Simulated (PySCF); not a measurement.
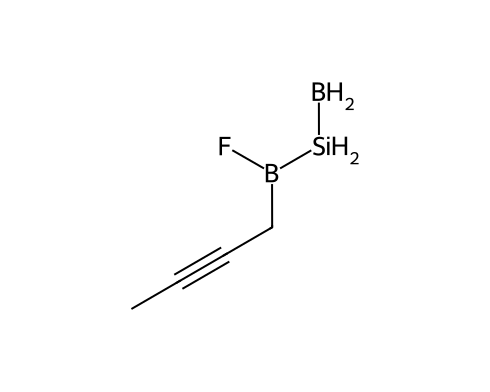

Computed geometry: GFN2-xTB optimisation. No frequency run is at hand to confirm it as a minimum. Level of theory: CAM-B3LYP/def2-SVPD, gas phase (PySCF 2.14.0). Excitations: vertical, linear response.

Predict the main results.

The species is C4H9B2FSi (`B[SiH2]B(F)CC#CC`).
- dipole moment: 1.47 D
- HOMO energy (Kohn–Sham orbital): −8.54 eV
- LUMO energy (Kohn–Sham orbital): −1.46 eV
- HOMO–LUMO gap: 7.08 eV
- mean static polarisability: 101.7 bohr³
- lowest vertical singlet excitation: 4.11 eV
- its oscillator strength: 0.029

The geometry is semi-empirical. Around B, Si such bond lengths and angles can be off by a tenth of an ångström or more and by several degrees, and values that hang on the shape move with them.

The TDDFT CAM-B3LYP/def2-SVPD run behind this (17 atoms in its input) needed 1.8 min on one thread of Arm Neoverse N1, with a peak memory of 1.1 GiB. The host was shared with other jobs.
